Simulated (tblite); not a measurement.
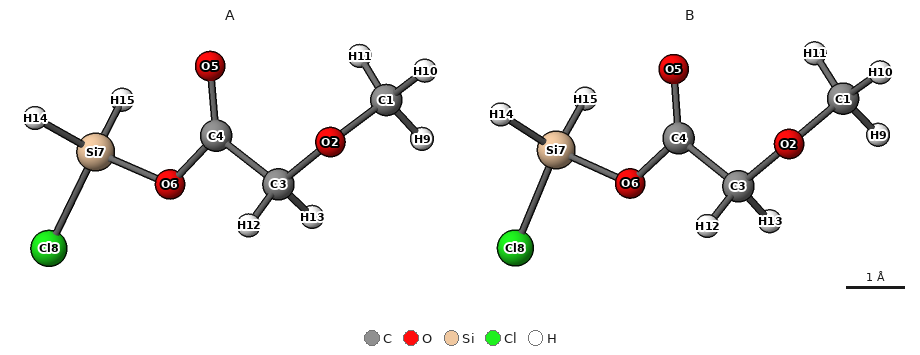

Two geometries of C3H7ClO3Si, drawn at one scale. One is the start of a relaxation, the other its converged end. The picture is a ball-and-stick view, seen at a tilt.

All numbers below come from GFN2-xTB geometry optimisation, gas phase (tblite 0.8.0). 

> Which of the two is the end point?

Structure B is the relaxed one. Cl8 moves most after the best rigid fit: 0.16 Å. By element the largest moves are Cl 0.16 Å, H 0.12 Å, O 0.12 Å, C 0.07 Å, Si 0.04 Å. Near-neighbour distances that change, for instance: Si7–Cl8 2.055 → 1.990 Å, O2–C3 1.438 → 1.395 Å, Si7–H15 1.491 → 1.454 Å, Si7–H14 1.482 → 1.453 Å. Bond angles that change, for instance: O6–Si7–Cl8 105.3° → 100.6°, Cl8–Si7–H15 107.1° → 111.4°, Cl8–Si7–H14 107.4° → 111.6°. Over 60 geometry steps the energy falls by 16.9 kJ/mol. The run took 0.75 s on 1 thread of Arm Neoverse N1 (shared host).
